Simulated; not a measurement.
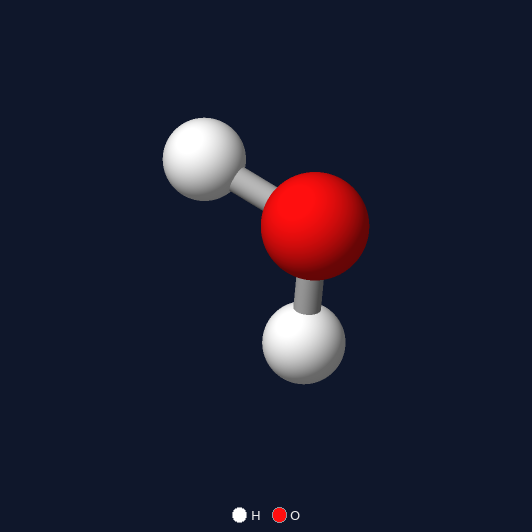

The computed structure is the end point of a PBE0-D4/def2-TZVP optimisation. Level of theory: RKS PBE0-D4/def2-TZVPP.

What is the HOMO–LUMO gap?

9.75 eV.

What is the HOMO energy (Kohn–Sham orbital)?

−8.90 eV.

Time and hardware: the PBE0-D4/def2-TZVPP run behind this (3 atoms in its input) took 0.3 s of wall time on 2 threads of AMD EPYC 7R43. The host was shared, so the time is rough. The program was a development build.
